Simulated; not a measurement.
# Br on Au(110), hollow start, 2x2 cell: work function, bands and core levels, part 2 of 5

What would XPS and UPS show for Br on Au(110), hollow start, 2x2 cell? Spin–orbit coupling is left out of the bands throughout.

DFT, PBE, plane-wave PAW, scalar-relativistic; PAW set soft_1 (the session's first sound run).

So far, work function, upper face (eV): step 2 (the clean face) 4.98.

## 3. Relaxation

System of this step: Au20Br. The cell holds 21 atoms: 1 Br and 20 Au. Cell: a = 8.320 Å, b = 5.883 Å, c = 22.633 Å, α = 90.0°, β = 90.0°, γ = 90.0°. It derives from Au. How the cell was made: adsorbate; added: Br; site: hollow; coverage 0.25 monolayer; cell: 2x2; on one face. Regions: ad, 1 atom (1 Br); L1, 4 atoms (4 Au); L2, 4 atoms (4 Au); L3, 4 atoms (4 Au); rest, 8 atoms (8 Au). Vacuum lies along c.

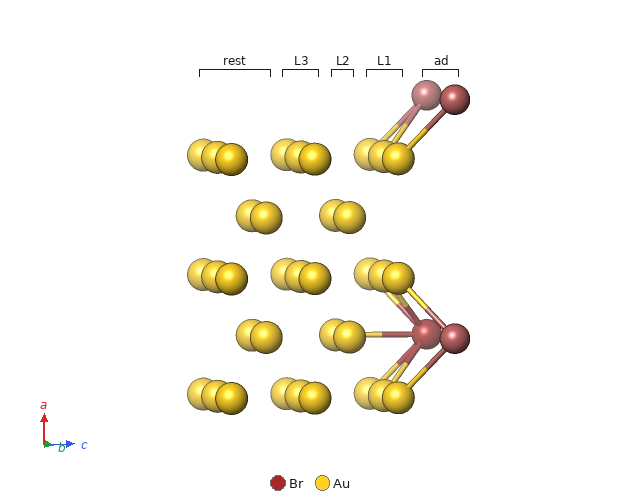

The cell of this step (bromine red, gold yellow). Some periodic images of atoms are drawn too.

Levels and vacuum steps follow bond lengths, so the atoms are relaxed first. 12 atoms are held to stand for the bulk. A dipole correction cancels the field between unlike faces.

input.yaml

```yaml
crystal:
  lattice:
    - [8.32, 0.0, 0.0]
    - [0.0, 5.8831284195, 0.0]
    - [0.0, 0.0, 22.6331284195]
  atoms:
    - { symbol: Br, position: [0.250950375, 0.25, 0.668627339] }
    - { symbol: Au, position: [0.0, 0.0, 0.591307051] }
    - { symbol: Au, position: [0.5, 0.0, 0.591307051] }
    - { symbol: Au, position: [0.0, 0.5, 0.591307051] }
    - { symbol: Au, position: [0.5, 0.5, 0.591307051] }
    - { symbol: Au, position: [0.25, 0.25, 0.526323454] }
    - { symbol: Au, position: [0.75, 0.25, 0.526323454] }
    - { symbol: Au, position: [0.25, 0.75, 0.526323454] }
    - { symbol: Au, position: [0.75, 0.75, 0.526323454] }
    - { symbol: Au, position: [0.0, 0.0, 0.461339856] }
    - { symbol: Au, position: [0.5, 0.0, 0.461339856] }
    - { symbol: Au, position: [0.0, 0.5, 0.461339856] }
    - { symbol: Au, position: [0.5, 0.5, 0.461339856] }
    - { symbol: Au, position: [0.25, 0.25, 0.396356259] }
    - { symbol: Au, position: [0.75, 0.25, 0.396356259] }
    - { symbol: Au, position: [0.25, 0.75, 0.396356259] }
    - { symbol: Au, position: [0.75, 0.75, 0.396356259] }
    - { symbol: Au, position: [0.0, 0.0, 0.331372661] }
    - { symbol: Au, position: [0.5, 0.0, 0.331372661] }
    - { symbol: Au, position: [0.0, 0.5, 0.331372661] }
    - { symbol: Au, position: [0.5, 0.5, 0.331372661] }
kpoints:
  mp_grid: { grid: [4, 6, 1] }
scf:
  occupations: { method: fermi_dirac, width: 0.05 }
  n_extra_bands: 16
hamiltonian:
  xc: pbe
  pseudopotentials: { kind: paw, paw: { folder: soft_1 } }
output:
  forces: true
  write_potential: true
  volumetric_format: []
efield:
  axis: 3
  dipole_correction: true
relax:
  f_tol: 0.03
  max_steps: 45
  constraints: [{ sites: [9, 10, 11, 12, 13, 14, 15, 16, 17, 18, 19, 20] }]
```

Launch:

```console
dft run input.yaml --threads 8 --pin off --max-ram 40960MiB --backend cuda --events-out ev --progress --plain --runs-dir out
```

Numbers of over 12 decimals in the logs are rounded to 6 here.

The log of the run:

```text
[...]
concurrent solve slots: 6 of 8 are kept, ahead of what memory takes: no pass of the eigensolver takes more rounds on 6
[...]
Crystal: 21 atoms, lattice volume = 1107.838 Å³
Basis set: ecut = 420 eV, 21583 PW (Γ), exchange–correlation on 120×80×320 points (8 copies of the dense FFT grid, shifted against one another)
Bands: 210, of which v1, the nominal top of the filled ones, is band 194 counted from 1 (193 counted from 0)
Symmetry: 2 space group operations
[...]
k-points: 12 of 24 (time reversal used)
[...]
SCF iter   1: F=—  HF=-265807.184408 eV  |F-HF|=—  |Δ(HF+E_count)|=         —  Δρ=3.54e-2  dr2=1.99e1  ethr=3.10e-3  p=-0.000 e·Å  D=-5.93e-7 V/Å  ΔV_dip=0.00 eV  dr2_dipole=3.44e-1  V_vac-E_F(+/−)=4.41/4.41 eV  ⟨swp⟩=6.2  Hψ=10196  notcnv=0  defer=8
[...]
SCF iter   2: F=—  HF=-265807.385551 eV  |F-HF|=—  |Δ(HF+E_count)|=   2.01e-1  Δρ=3.78e-2  dr2=1.64e1  ethr=3.10e-3  p=-0.190 e·Å  D=-3.10e-2 V/Å  ΔV_dip=0.70 eV  dr2_dipole=2.31e-1  V_vac-E_F(+/−)=5.78/5.07 eV  ⟨swp⟩=3.0  Hψ=6712  notcnv=0  defer=52
[...]
SCF iter   8: F=-265802.243092 eV  HF=-265802.243093 eV  |F-HF|=8.46e-7  |Δ(HF+E_count)|=   7.10e-6  Δρ=1.02e-5  dr2=2.48e-6  ethr=5.81e-9  p=-0.142 e·Å  D=-2.32e-2 V/Å  ΔV_dip=0.52 eV  dr2_dipole=2.40e-7  V_vac-E_F(+/−)=5.52/5.00 eV  ⟨swp⟩=12.1  Hψ=25944  notcnv=0
SCF 1 converged in 8 iterations: F = -265802.243092 eV  dr2 = 2.48e-6
[...]
relax step   1: F+E_penalty+E_count = -265802.24309211 eV  Δ(F+E_penalty+E_count) = +0.000e0 eV  max|allowed force component| = 6.128e-1 eV/Å  Δτ_max = 0.0000 Å  (8 SCF iters, dr2 threshold 2.25e-5 eV, accepted)
[...]
SCF 2 converged in 5 iterations: F = -265802.355259 eV  dr2 = 8.48e-6
[...]
relax step   3: F+E_penalty+E_count = -265802.36579564 eV  Δ(F+E_penalty+E_count) = -1.054e-2 eV  max|allowed force component| = 3.844e-2 eV/Å  Δτ_max = 0.0406 Å  (6 SCF iters, dr2 threshold 1.32e-6 eV, accepted)
[...]
SCF 5 converged in 5 iterations: F = -265802.366798 eV  dr2 = 1.86e-8
[...]
relax step   6: F+E_penalty+E_count = -265802.37147858 eV  Δ(F+E_penalty+E_count) = -4.681e-3 eV  max|allowed force component| = 1.011e-1 eV/Å  Δτ_max = 0.0678 Å  (6 SCF iters, accepted)
[...]
relax step   9: F+E_penalty+E_count = -265802.53472591 eV  Δ(F+E_penalty+E_count) = -6.474e-2 eV  max|allowed force component| = 2.217e-1 eV/Å  Δτ_max = 0.1955 Å  (5 SCF iters, dr2 threshold 9.74e-5 eV, accepted)
[...]
relax step  12: F+E_penalty+E_count = -265802.65242515 eV  Δ(F+E_penalty+E_count) = -3.032e-2 eV  max|allowed force component| = 1.021e-1 eV/Å  Δτ_max = 0.2000 Å  (5 SCF iters, dr2 threshold 1.26e-5 eV, accepted)
[...]
relax step  15: F+E_penalty+E_count = -265802.69779443 eV  Δ(F+E_penalty+E_count) = -8.973e-3 eV  max|allowed force component| = 8.002e-2 eV/Å  Δτ_max = 0.1951 Å  (6 SCF iters, dr2 threshold 1.31e-6 eV, accepted)
[...]
SCF 17 converged in 6 iterations: F = -265802.702824 eV  dr2 = 3.33e-7
[...]
relax step  18: F+E_penalty+E_count = -265802.70359977 eV  Δ(F+E_penalty+E_count) = -7.761e-4 eV  max|allowed force component| = 1.834e-3 eV/Å  Δτ_max = 0.0201 Å  (4 SCF iters, dr2 threshold 1.19e-6 eV, accepted)
[...]
SCF converged after 3 iterations
[...]
--- Relaxed structure (19 steps of the walk, 19 accepted, 0 SCFs on fresh bases) ---
  F+E_penalty+E_count = -265802.70360029 eV   max|allowed force component| = 1.792e-3 eV/Å
  atoms:
    - { symbol: Br, position: [0.501777, 0.25, 0.683772] }
    - { symbol: Au, position: [8.52484309216092e-5, -0.00102758, 0.586521] }
    - { symbol: Au, position: [0.500035, -0.0081184, 0.590548] }
    - { symbol: Au, position: [8.52484309216092e-5, 0.501028, 0.586521] }
    - { symbol: Au, position: [0.500035, 0.508118, 0.590548] }
    - { symbol: Au, position: [0.249660, 0.25, 0.528768] }
    - { symbol: Au, position: [0.750474, 0.25, 0.528732] }
    - { symbol: Au, position: [0.253163, 0.75, 0.529461] }
    - { symbol: Au, position: [0.747045, 0.75, 0.529424] }
    - { symbol: Au, position: [0.0, 0.0, 0.461340] }
    - { symbol: Au, position: [0.5, 0.0, 0.461340] }
    - { symbol: Au, position: [0.0, 0.5, 0.461340] }
    - { symbol: Au, position: [0.5, 0.5, 0.461340] }
    - { symbol: Au, position: [0.25, 0.25, 0.396356] }
    - { symbol: Au, position: [0.75, 0.25, 0.396356] }
    - { symbol: Au, position: [0.25, 0.75, 0.396356] }
    - { symbol: Au, position: [0.75, 0.75, 0.396356] }
    - { symbol: Au, position: [0.0, 0.0, 0.331373] }
    - { symbol: Au, position: [0.5, 0.0, 0.331373] }
    - { symbol: Au, position: [0.0, 0.5, 0.331373] }
    - { symbol: Au, position: [0.5, 0.5, 0.331373] }
```

It took 23 s on 1 × NVIDIA GB200 with 8 threads of Arm Neoverse V2, shared host; peak memory 1.7 GiB.

This run has no spin polarisation although its electron count is odd.

The steps of the relaxation:

```tsv
step	energy less that of the first step (eV)	largest force component (eV/Å)
1	0.0000	0.6128
2	-0.1122	0.1455
3	-0.1227	0.0384
4	-0.1234	0.0185
5	-0.1237	0.0310
6	-0.1284	0.1011
7	-0.1671	0.2545
8	-0.2269	0.3121
9	-0.2916	0.2217
10	-0.3408	0.2154
11	-0.3790	0.1554
12	-0.4093	0.1021
13	-0.4306	0.0989
14	-0.4457	0.0599
15	-0.4547	0.0800
16	-0.4586	0.0493
17	-0.4597	0.0559
18	-0.4605	0.0018
19	-0.4605	0.0018
```

Forces are held to the 2 operations that the run works with; a distortion that breaks them can't arise in this run.

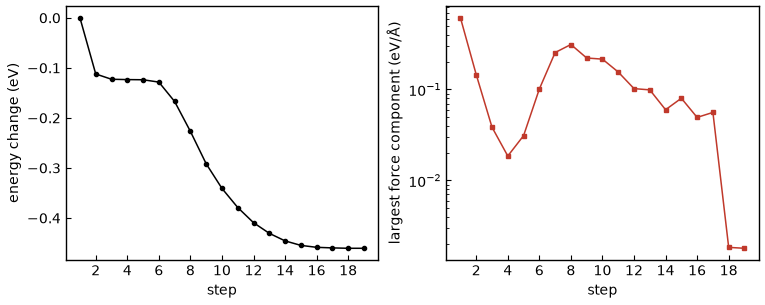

Energy and largest force along the relaxation.

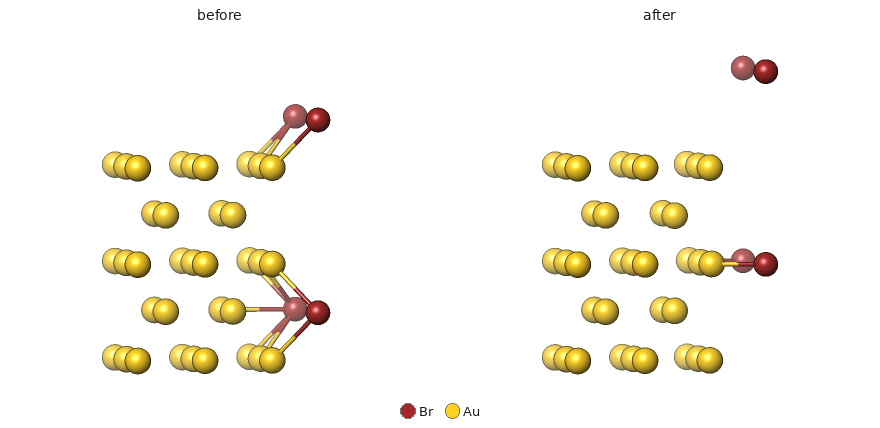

The structure before and after the relaxation, drawn at the same scale. Bonds to atoms that aren't drawn are left out.

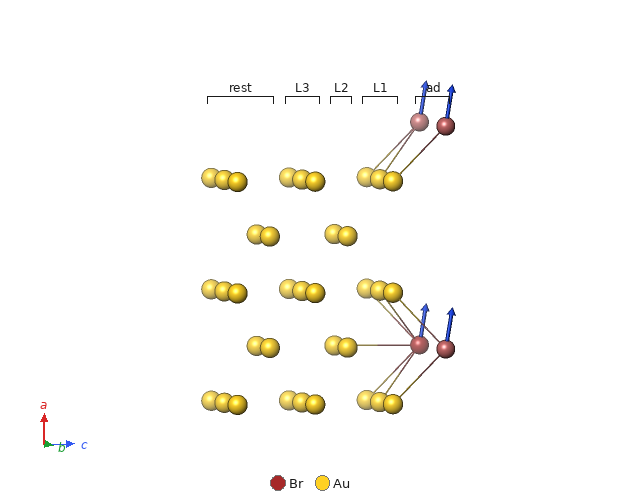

Displacements in the relaxation, scaled; the longest in the cell stands for 2.11 Å. Some periodic images of atoms are drawn too.

The atoms that moved most (Å):

```tsv
atom	dx	dy	dz	length
Br1	2.087	0.000	0.343	2.115
Au2	0.001	-0.006	-0.108	0.108
Au4	0.001	0.006	-0.108	0.108
Au8	0.026	0.000	0.071	0.076
Au9	-0.025	0.000	0.070	0.074
Au6	-0.003	0.000	0.055	0.055
Au7	0.004	0.000	0.055	0.055
Au3	0.000	-0.048	-0.017	0.051
```

Numbers from this step:

```
free energy               : -265802.7036 eV
energy at zero smearing   : -265802.6687 eV
smearing term TS          : 0.06973 eV
Fermi energy              : 2.877 eV
symmetry operations       : 2
work function, upper face : 5.457 eV
work function, lower face : 4.996 eV
```

The relaxation ends 22 meV an atom lower, with a largest force component of 0.0018 eV/Å on the free atoms. Between step 2 and this run (21 atoms) the value for the work function, upper face moves from 4.98 eV to 5.46 eV (+10 %).

(Part 2 of 5 ends here.)

[Logs are printed without paths, hosts, clocks, repeated set-up lines and the standing remarks that a program may print on its own settings, such as how far it seeks lower states.]

[Hosts, paths, dates, database ids (printed as entryN), source tags and the programs' standing remarks are cut or masked in the printed files.]

[Maps of the electrostatic potential energy from the program leave out the sawtooth potential of an applied field or a dipole correction, so their vacuum need not be flat; work functions include it.]
